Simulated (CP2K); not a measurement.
**UB3LYP-D2/TZVP-MOLOPT-PBE0-GTH (core potential, admm exchange OPTX, admm type ADMMS, electric field (0, 0.01, 0) a.u., ngrids 5) run of CH5Ge (SMILES [CH3][GeH2])**

What is the energy change on altering one bond length of CH5Ge at UB3LYP-D2/TZVP-MOLOPT-PBE0-GTH (core potential, admm exchange OPTX, admm type ADMMS, electric field (0, 0.01, 0) a.u., ngrids 5)? 

Program for the calculation: CP2K 2026.2.

2 further runs of the same task are left out: 1 that didn't finish, 1 set aside as unsound or not needed.

### 1 Starting point

CH5Ge: 7 atoms, total charge 0, spin state doublet. SMILES: `[CH3][GeH2]`. The shape is that of a PBE0-D4/def2-TZVP optimisation.

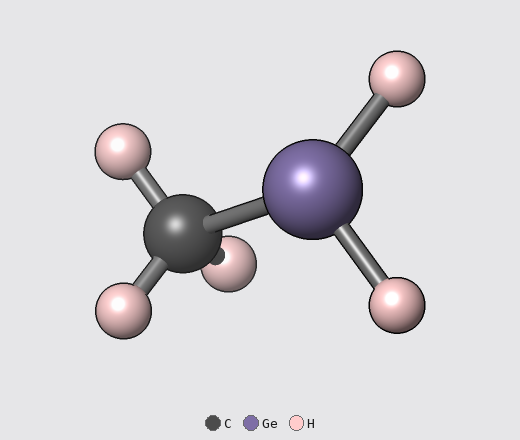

The structure, seen from a chosen angle (carbon dark grey, germanium purple, hydrogen pink).

### 2 Energy and gradient at UB3LYP-D2/TZVP-MOLOPT-PBE0-GTH (core potential, admm exchange OPTX, admm type ADMMS, electric field (0, 0.01, 0) a.u., ngrids 5)

molecule.xyz

```xyz
7

C     -0.247600    -0.809300    -0.206400
Ge     0.396000     0.824800     0.663000
H     -1.153200    -1.166400     0.283800
H      0.513100    -1.588100    -0.157000
H     -0.473200    -0.603400    -1.255600
H     -0.673100     1.940800     0.621200
H      1.699200     1.333700     0.005300
```

calc.inp

```
&GLOBAL
   PROJECT calc
   RUN_TYPE ENERGY_FORCE
   PRINT_LEVEL MEDIUM
&END GLOBAL

&FORCE_EVAL
   METHOD QUICKSTEP
   &DFT
      BASIS_SET_FILE_NAME BASIS_MOLOPT_UZH
      BASIS_SET_FILE_NAME BASIS_ADMM_UZH
      POTENTIAL_FILE_NAME POTENTIAL_UZH
      MULTIPLICITY 2
      LSD T
      # Quickstep
      &QS
         METHOD GPW
         EPS_DEFAULT 1.0E-10
      &END QS
      &MGRID
         CUTOFF 320
         REL_CUTOFF 60
         NGRIDS 5
      &END MGRID
      # no periodic images
      &POISSON
         PERIODIC NONE
         POISSON_SOLVER MULTIPOLE
      &END POISSON
      &SCF
         SCF_GUESS ATOMIC
         EPS_SCF 1.0E-06
         MAX_SCF 60
         ADDED_MOS 3
         &DIAGONALIZATION
            ALGORITHM STANDARD
         &END DIAGONALIZATION
         &MIXING
            METHOD DIRECT_P_MIXING
            ALPHA 0.4
         &END MIXING
      &END SCF
      # exchange and correlation
      &XC
         &XC_FUNCTIONAL
            &HYB_GGA_XC_B3LYP
            &END HYB_GGA_XC_B3LYP
         &END XC_FUNCTIONAL
         &HF
            FRACTION 0.2
            &SCREENING
               EPS_SCHWARZ 1.0E-09
            &END SCREENING
            &MEMORY
               MAX_MEMORY 1050
            &END MEMORY
         &END HF
         &VDW_POTENTIAL
            POTENTIAL_TYPE PAIR_POTENTIAL
            &PAIR_POTENTIAL
               TYPE DFTD2
               REFERENCE_FUNCTIONAL B3LYP
               R_CUTOFF 15
            &END PAIR_POTENTIAL
         &END VDW_POTENTIAL
      &END XC
      &AUXILIARY_DENSITY_MATRIX_METHOD
         ADMM_TYPE ADMMS
         EXCH_CORRECTION_FUNC OPTX
      &END AUXILIARY_DENSITY_MATRIX_METHOD
      &EXTERNAL_POTENTIAL
         FUNCTION A*(Y-B)
         PARAMETERS A B
         VALUES -0.01 5.25
         UNITS hartree*bohr^-1 angstrom
      &END EXTERNAL_POTENTIAL
      &PRINT
         &MOMENTS
            PERIODIC F
            REFERENCE COM
            MAX_MOMENT 1
         &END MOMENTS
         &MO ON
            ENERGIES T
            OCCUPATION_NUMBERS T
            NDIGITS 6
            &EACH
               QS_SCF 0
            &END EACH
            ADD_LAST NUMERIC
         &END MO
         &HIRSHFELD OFF
         &END HIRSHFELD
      &END PRINT
   &END DFT
   &SUBSYS
      &CELL
         ABC 9.9 10.5 8.9
         PERIODIC NONE
      &END CELL
      &TOPOLOGY
         COORD_FILE_NAME molecule.xyz
         COORD_FILE_FORMAT XYZ
         &CENTER_COORDINATES
         &END CENTER_COORDINATES
      &END TOPOLOGY
      &KIND C
         BASIS_SET ORB TZVP-MOLOPT-PBE0-GTH-q4
         BASIS_SET AUX_FIT admm-tzp-q4
         POTENTIAL GTH-SCAN-q4
      &END KIND
      &KIND Ge
         BASIS_SET ORB TZVP-MOLOPT-PBE0-GTH-q4
         BASIS_SET AUX_FIT admm-tzp-q4
         POTENTIAL GTH-SCAN-q4
      &END KIND
      &KIND H
         BASIS_SET ORB TZVP-MOLOPT-PBE0-GTH-q1
         BASIS_SET AUX_FIT admm-tzp-q1
         POTENTIAL GTH-SCAN-q1
      &END KIND
   &END SUBSYS
   &PRINT
      &FORCES ON
      &END FORCES
   &END PRINT
&END FORCE_EVAL
```

On the command line:

```console
$ OMP_NUM_THREADS=1 cp2k.psmp -i calc.inp > calc.out 2>&1
```

What it wrote:

```text
CP2K| version string:                                       CP2K version 2026.2
[...]
 GLOBAL| Method name                                                        CP2K
[...]
 GLOBAL| Run type                                                   ENERGY_FORCE
[...]
 DFT| Spin unrestricted (spin-polarized) Kohn-Sham calculation               UKS
 DFT| Multiplicity                                                             2
[...]
 DFT| Charge                                                                   0
[...]
 FUNCTIONAL| HYB_GGA_XC_B3LYP:
[...]
 QS| Method:                                                                 GPW
[...]
 QS| Density cutoff [a.u.]:                                                160.0
[...]
 QS| Relative density cutoff [a.u.]:                                        30.0
[...]
                             - Atoms:                                          7
[...]
                             - Spherical basis functions:                     64
[...]
 Number of electrons:                                                          7
[...]
     1 P_Mix/Diag. 0.40E+00    4.1     1.22250932       -11.0403199402 -1.10E+01
[...]
    16 DIIS/Diag.  0.70E-06    3.4     0.00000080       -12.5680356980 -3.79E-11
  *** SCF run converged in    16 steps ***
[...]
  Overlap energy of the core charge distribution:               0.00000133407932
  Self energy of the core charge distribution:                -29.09234229743826
  Core Hamiltonian energy:                                      8.58771875336641
  Hartree energy:                                              12.61472163151404
  Exchange-correlation energy:                                 -3.81821246474349
  Hartree-Fock Exchange energy:                                -0.85455449736898
  Dispersion energy:                                           -0.00309695002379
  Total energy:                                               -12.56803569803266
[...]
  Ideal and single determinant S**2 :                    0.750000       0.751527
[...]
 ENERGY| Total FORCE_EVAL ( QS ) energy [hartree]            -12.568035698034475
 FORCES| Atomic forces [hartree/bohr]
 FORCES|   Atom     x               y               z               |f|
 FORCES|      1  2.25711730E-03  4.36013220E-03  7.31056985E-04   4.96384686E-03
 FORCES|      2  6.79264093E-04  1.41025932E-02 -4.92055022E-03   1.49518009E-02
 FORCES|      3 -1.13503839E-03 -1.05274426E-04  2.35476140E-04   1.16397760E-03
 FORCES|      4  1.10614512E-03 -1.21854181E-03 -2.46102482E-04   1.66402151E-03
 FORCES|      5 -4.16369862E-04 -2.70537528E-04 -6.09937769E-04   7.86497615E-04
 FORCES|      6  9.55323000E-03 -1.14333004E-02 -8.52763013E-05   1.48993904E-02
 FORCES|      7 -1.15479257E-02 -5.85255140E-03  4.85870036E-03   1.38280120E-02
 FORCES| Sum     4.96422534E-04 -4.17480164E-04 -3.66332906E-05
 FORCES| Total atomic force                                       6.49666851E-04
[...]
```

Wall time 62 s (1 thread of Arm Neoverse V2, shared host); peak memory 0.88 GiB.

### 3 The distorted shape

molecule.xyz

```xyz
7

C     -0.513837    -0.536728    -0.223689
Ge     0.129763     1.097372     0.645711
H     -1.419437    -0.893828     0.266511
H      0.513100    -1.588100    -0.157000
H     -0.739437    -0.330828    -1.272889
H     -0.939337     2.213372     0.603911
H      1.432963     1.606272    -0.011989
```

gas.inp

```
&GLOBAL
 PROJECT_NAME gas
 RUN_TYPE ENERGY_FORCE
 PRINT_LEVEL MEDIUM
&END GLOBAL

&FORCE_EVAL
 METHOD QUICKSTEP
 &DFT
  BASIS_SET_FILE_NAME BASIS_MOLOPT_UZH
  BASIS_SET_FILE_NAME BASIS_ADMM_UZH
  POTENTIAL_FILE_NAME POTENTIAL_UZH
  CHARGE 0
  MULTIPLICITY 2
  LSD T
  ! Quickstep
  &QS
   METHOD GPW
   EPS_DEFAULT 1.0E-10
  &END QS
  &MGRID
   CUTOFF 320
   REL_CUTOFF 60
   NGRIDS 5
  &END MGRID
  ! cluster boundary conditions
  &POISSON
   PERIODIC NONE
   POISSON_SOLVER MULTIPOLE
  &END POISSON
  &SCF
   SCF_GUESS ATOMIC
   EPS_SCF 1.0E-06
   MAX_SCF 60
   ADDED_MOS 3
   &DIAGONALIZATION
    ALGORITHM STANDARD
   &END DIAGONALIZATION
   &MIXING
    METHOD DIRECT_P_MIXING
    ALPHA 0.4
   &END MIXING
  &END SCF
  &XC
   &XC_FUNCTIONAL
    &HYB_GGA_XC_B3LYP
    &END HYB_GGA_XC_B3LYP
   &END XC_FUNCTIONAL
   ! exact exchange
   &HF
    FRACTION 0.2
    &SCREENING
     EPS_SCHWARZ 1.0E-09
     SCREEN_ON_INITIAL_P F
    &END SCREENING
    &INTERACTION_POTENTIAL
     POTENTIAL_TYPE COULOMB
    &END INTERACTION_POTENTIAL
    &MEMORY
     MAX_MEMORY 1050
    &END MEMORY
   &END HF
   &VDW_POTENTIAL
    POTENTIAL_TYPE PAIR_POTENTIAL
    &PAIR_POTENTIAL
     TYPE DFTD2
     REFERENCE_FUNCTIONAL B3LYP
     R_CUTOFF 15
    &END PAIR_POTENTIAL
   &END VDW_POTENTIAL
  &END XC
  &AUXILIARY_DENSITY_MATRIX_METHOD
   ADMM_TYPE ADMMS
   EXCH_CORRECTION_FUNC OPTX
  &END AUXILIARY_DENSITY_MATRIX_METHOD
  &EXTERNAL_POTENTIAL
   FUNCTION A*(Y-B)
   PARAMETERS A B
   VALUES -0.01 5.4
   UNITS hartree*bohr^-1 angstrom
  &END EXTERNAL_POTENTIAL
  &PRINT
   &MOMENTS
    PERIODIC F
    REFERENCE COM
    MAX_MOMENT 1
   &END MOMENTS
   &MO ON
    ENERGIES T
    OCCUPATION_NUMBERS T
    NDIGITS 6
    &EACH
     QS_SCF 0
    &END EACH
    ADD_LAST NUMERIC
   &END MO
   &HIRSHFELD OFF
   &END HIRSHFELD
  &END PRINT
 &END DFT
 &SUBSYS
  ! vacuum box
  &CELL
   ABC [angstrom] 9.9 10.8 8.9
   PERIODIC NONE
  &END CELL
  &TOPOLOGY
   COORD_FILE_NAME molecule.xyz
   COORD_FILE_FORMAT XYZ
   &CENTER_COORDINATES
   &END CENTER_COORDINATES
  &END TOPOLOGY
  &KIND C
   BASIS_SET ORB TZVP-MOLOPT-PBE0-GTH-q4
   BASIS_SET AUX_FIT admm-tzp-q4
   POTENTIAL GTH-SCAN-q4
  &END KIND
  &KIND Ge
   BASIS_SET ORB TZVP-MOLOPT-PBE0-GTH-q4
   BASIS_SET AUX_FIT admm-tzp-q4
   POTENTIAL GTH-SCAN-q4
  &END KIND
  &KIND H
   BASIS_SET ORB TZVP-MOLOPT-PBE0-GTH-q1
   BASIS_SET AUX_FIT admm-tzp-q1
   POTENTIAL GTH-SCAN-q1
  &END KIND
 &END SUBSYS
 ! extra output
 &PRINT
  &FORCES ON
  &END FORCES
 &END PRINT
&END FORCE_EVAL
```

On the command line:

```console
$ OMP_NUM_THREADS=1 cp2k.psmp -i gas.inp -o gas.out
```

What it wrote, shortened:

```text
CP2K| version string:                                       CP2K version 2026.2
[...]
 GLOBAL| Method name                                                        CP2K
[...]
 GLOBAL| Run type                                                   ENERGY_FORCE
[...]
 DFT| Spin unrestricted (spin-polarized) Kohn-Sham calculation               UKS
 DFT| Multiplicity                                                             2
[...]
 DFT| Charge                                                                   0
[...]
 FUNCTIONAL| HYB_GGA_XC_B3LYP:
[...]
 QS| Method:                                                                 GPW
[...]
 QS| Density cutoff [a.u.]:                                                160.0
[...]
 QS| Relative density cutoff [a.u.]:                                        30.0
[...]
                             - Atoms:                                          7
[...]
                             - Spherical basis functions:                     64
[...]
 Number of electrons:                                                          7
[...]
     1 P_Mix/Diag. 0.40E+00    3.9     1.23435718       -10.9647564019 -1.10E+01
[...]
    19 DIIS/Diag.  0.36E-06    3.4     0.00000038       -12.5236877333 -7.69E-13
  *** SCF run converged in    19 steps ***
[...]
  Overlap energy of the core charge distribution:               0.00000107492931
  Self energy of the core charge distribution:                -29.09234229743826
  Core Hamiltonian energy:                                      8.32920728991301
  Hartree energy:                                              12.81853892918979
  Exchange-correlation energy:                                 -3.73847970462544
  Hartree-Fock Exchange energy:                                -0.83270146234480
  Dispersion energy:                                           -0.00402876095980
  Total energy:                                               -12.52368773326482
[...]
  Ideal and single determinant S**2 :                    0.750000       0.751543
[...]
 ENERGY| Total FORCE_EVAL ( QS ) energy [hartree]            -12.523687733265053
 FORCES| Atomic forces [hartree/bohr]
[...]
```

Run time: 76 s. Hardware: 1 thread of Arm Neoverse V2, shared host; peak memory 0.88 GiB.

### 4 What came out

At UB3LYP-D2/TZVP-MOLOPT-PBE0-GTH (core potential, admm exchange OPTX, admm type ADMMS, electric field (0, 0.01, 0) a.u., ngrids 5):

```
                                                         quantity          value
                                        first shape: total energy   -12.56804 Eh
                                       first shape: dipole moment         0.62 D
                                   first shape: dispersion energy   -8.13 kJ/mol
                                                first shape: ⟨S²⟩          0.752
                            first shape: largest force on an atom     0.769 eV/Å
                                    distorted shape: total energy   -12.52369 Eh
                                   distorted shape: dipole moment         1.07 D
                               distorted shape: dispersion energy  -10.58 kJ/mol
                                            distorted shape: ⟨S²⟩          0.752
                        distorted shape: largest force on an atom     4.590 eV/Å
energy change with the C1–H4 bond stretched from 1.090 to 1.471 Å       1.207 eV
```

In words: With the C1–H4 bond stretched from 1.090 to 1.471 Å the energy rises by 1.21 eV (28 kcal/mol). The first shape isn't relaxed at this level, so the change isn't measured from a minimum. The largest force (first shape) is 0.77 eV/Å: the shape isn't a stationary point for this species at this level.
